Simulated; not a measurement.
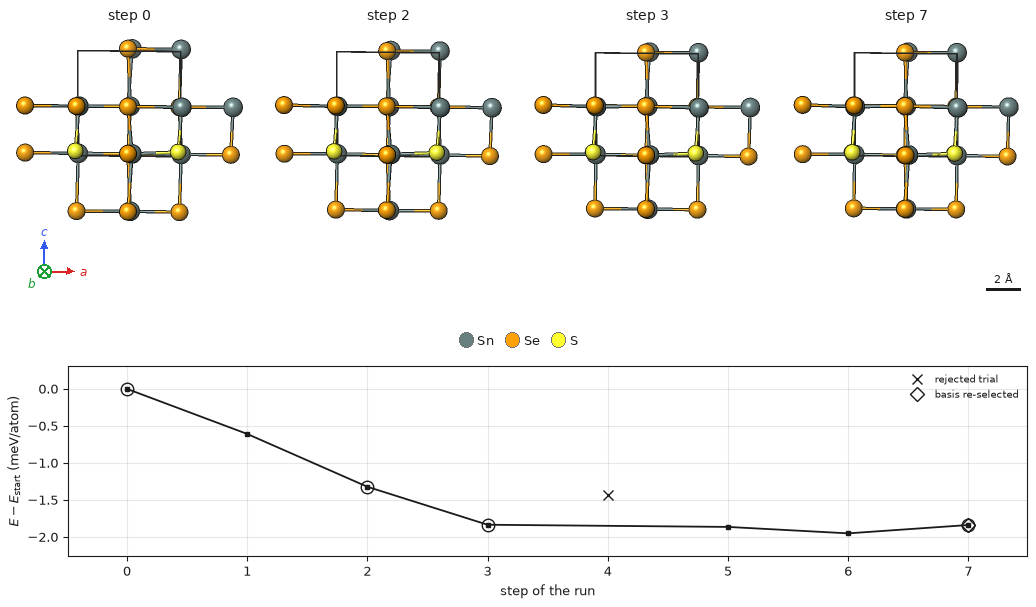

Frames of a relaxation of solid Sn₄Se₃S (a generated structure, set up in Cm), marked on the history of the run. The picture is a ball-and-stick view of the cell of the calculation, seen along the b axis.

Method: DFT PBE, scalar-relativistic, plane waves, PAW. Set-up: plane-wave cutoff 420 eV; k-point mesh 6 × 6 × 6; occupations gaussian; smearing width 0.02 eV; no spin polarisation; cell and atoms relaxed; force threshold 0.01 eV/Å; at most 80 steps.

Question: What happens along the run?

Answer: The largest move relative to the cell is that of a Se atom, 0.11 Å along [1 1 −3]. Largest moves by element: Se 0.11 Å, Sn 0.08 Å, S 0.08 Å. Cell: a = b 6.090 → 6.061 Å (−0.5 %), c 6.215 → 6.088 Å (−2.0 %), γ 88.5° → 89.0°. Volume −3.0 %. Some distances before and after: Se–Sn 3.414 → 3.171 Å, Se–Sn 3.426 → 3.193 Å, Se–Sn 2.812 → 2.921 Å, Se–Sn 3.162 → 3.087 Å. Among the angles between lasting bonds that change: Se–Sn–Se 83.5° → 85.9°, Se–Sn–S 85.7° → 88.1°, Sn–Se–Sn 95.5° → 93.2°. The space group stays Cm (No. 8). The energy falls by 1.8 meV per atom in 5 accepted moves (7 points after the start). Largest force component: 0.075 eV/Å at the start, 0.0032 eV/Å at the end. The pressure goes from 0.03 to 0.00 GPa. The line search rejected the trial step at point 4 of the run, counted from 0. The SCF was repeated once at an unchanged geometry on a basis and grid sized afresh for the cell, which shifted the energy by 0.1 meV per atom at most. Cost: 95 s on 4 threads of Intel(R) Xeon(R) 6975P-C (Granite Rapids) (shared host), peak memory 1.2 GiB. Energy changes below include the shifts from bases selected anew. From step 0 to 2: a Se atom moves most (0.07 Å), volume −1.4 %, energy −1.3 meV per atom. From step 2 to 3: a Sn atom moves most (0.05 Å), volume −1.4 %, energy −0.5 meV per atom. From step 3 to 7: a Sn atom moves most (0.02 Å), volume −0.2 %, energy 0.0 meV per atom.

```
step  E − E(0), meV/atom  largest force component, eV/Å  pressure, GPa  volume, Å³/atom                      note
   0                0.00                         0.0753           0.03           28.797                          
   1               -0.61                         0.0486          -0.04           28.690                          
   2               -1.32                         0.0317          -0.03           28.408                          
   3               -1.83                         0.0204           0.09           28.005                          
   4               -1.44                         0.0269          -0.22           28.016                  rejected
   5               -1.86                         0.0210          -0.02           27.929                          
   6               -1.95                         0.0032           0.00           27.946                          
   7               -1.84                         0.0032           0.00           27.946  same geometry, new basis
```
